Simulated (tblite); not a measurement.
## C6H6NPSi: frequency calculation

C6H6NPSi, SMILES C#Cc1ccnc([SiH3])p1, computed with GFN2-xTB harmonic vibrations, gas phase (tblite 0.8.0).

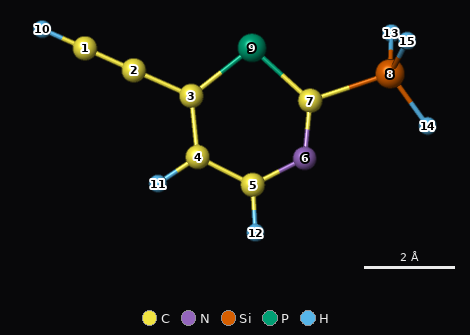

The input geometry (ball-and-stick view, seen on its broad side; atoms are numbered from 1 in the order of the input). Bond lengths as drawn: C–C 1.20 to 1.41 Å, C–H 1.05 to 1.08 Å, C–N 1.32 Å, C–P 1.76 Å, C–Si 1.90 Å and H–Si 1.46 to 1.47 Å.

**Input**
```
{"job": {"kind": "ir", "xc": "GFN2-xTB", "basis": "xTB"}, "charge": 0, "multiplicity": 1}
C      3.790061     1.143780     0.491346
C      2.689172     0.693653     0.317809
C      1.392816     0.171465     0.115265
C      1.245298    -1.160884    -0.258467
C      0.004035    -1.734618    -0.469770
N     -1.161870    -1.122548    -0.354907
C     -1.280082     0.141617    -0.012580
Si    -3.070244     0.780066     0.060469
P      0.032763     1.256599     0.357012
H      4.752099     1.534031     0.642294
H      2.134008    -1.764780    -0.385159
H     -0.062787    -2.777415    -0.757971
H     -3.226674     1.541384     1.303354
H     -3.959797    -0.373299     0.007242
H     -3.283212     1.678937    -1.077847
```

The first line tells a small driver script what to run in tblite; the rest is the geometry in Å.

Machine: 1 CPU thread, shared host.

Run as:
```bash
OMP_NUM_THREADS=1 python <driver script> task.json out
```

**Output**
```
mode    cm-1     km/mol
  1      -8.5      0.05
  2      60.1      0.33
  3     102.6      0.34
  4     135.9      1.02
  5     164.3      1.18
  6     242.6      1.33
  7     303.0      1.66
  8     312.6      5.33
  9     399.4     12.38
 10     426.7      4.04
 11     465.5     12.80
 12     521.6     29.64
 13     553.7     52.08
 14     592.6     20.63
 15     618.1      5.71
 16     636.9      9.21
 17     651.1     17.99
 18     687.2     15.12
 19     754.9    167.48
 20     765.8    394.26
 21     786.6    290.35
 22     816.7      3.49
 23     818.6     16.12
 24     903.4      0.94
 25     954.6      8.95
 26    1094.2      1.91
 27    1152.9     14.87
 28    1218.8      8.44
 29    1263.9      0.79
 30    1353.6      4.53
 31    1468.0     21.63
 32    1512.1     24.79
 33    2234.5      1.79
 34    2237.0    371.63
 35    2241.1    152.07
 36    2316.1    277.29
 37    3035.1     31.93
 38    3058.8     46.73
 39    3393.5      5.82
```

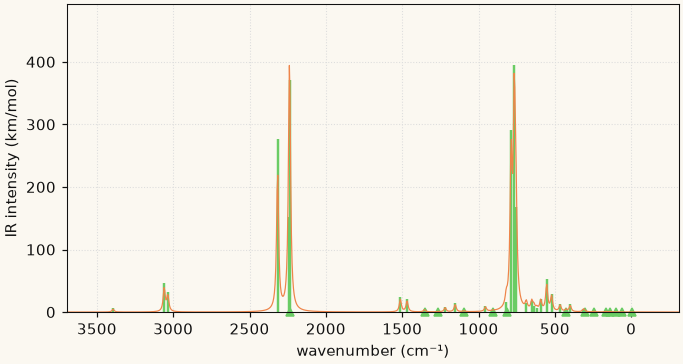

Harmonic infrared spectrum, unscaled: sticks (degenerate modes added up, dark ones marked on the axis) with a Lorentzian envelope of 16 cm⁻¹ full width, scaled to the tallest stick; imaginary modes are drawn at negative wavenumbers. 39 modes from 8i to 3394 cm⁻¹, 1 imaginary beyond 8i (8i cm⁻¹): not a clean minimum; so soft a mode can be a shallow saddle, an incomplete relaxation or noise of the force constants. The strongest line is at 766 cm⁻¹ (394 km/mol).

**Summary**

- outcome: converged
- total energy: −624.8313 eV
- zero-point energy: 57.5460 kcal/mol
- wall time: 0.67 s
- peak memory: 0.18 GiB

Hardware used: one thread of Intel Xeon Platinum 8488C. The machine was shared with other jobs.
